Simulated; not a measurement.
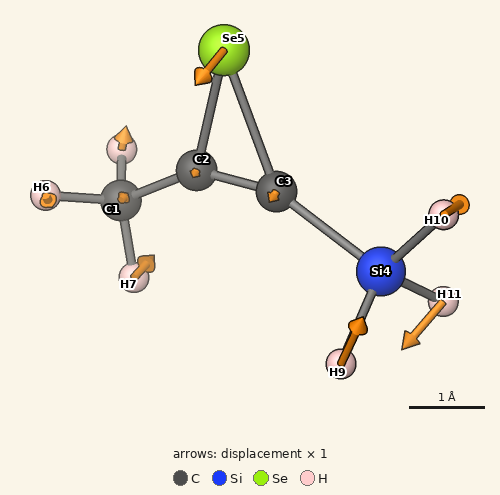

A relaxation of C$_{3}$H$_{6}$SeSi. The starting structure is drawn; orange arrows show the displacements, at their true length. The two geometries are superimposed by the best rigid fit.

Style: ball-and-stick. Shown at a tilt.

The start comes from PBE-D4/def2-SVP.

Method: RKS PBE0-D4/def2-TZVP. Settings: force threshold 0.005 eV/Å; at most 150 steps.

> What did the optimiser do to the structure, and how much energy did it gain?

The atom that moves furthest after the best rigid fit is an H atom (0.99 Å). By element the largest moves are H 0.99 Å, Se 0.81 Å, C 0.20 Å, Si 0.01 Å. Near-neighbour distances that change, for instance: C–Se 2.065 → 2.038 Å, C–C 1.305 → 1.279 Å, C–Si 1.854 → 1.830 Å, H–Si 1.505 → 1.483 Å. Bond angles that change, for instance: Si–C–Se 137.3° → 132.8°, C–C–Si 155.3° → 159.2°. Among other motions, torsion angles change about C–Si by about 60°. Over 16 accepted moves (19 points after the start) the energy falls by 0.123 eV. Largest force component: 1.1 eV/Å at the start, 0.0049 eV/Å at the end. The line search rejected the trial steps at points 6, 7, 14 of the run, counted from 0. The run took 62 s on 4 threads of Intel Xeon Platinum 8488C, with other jobs on the host.
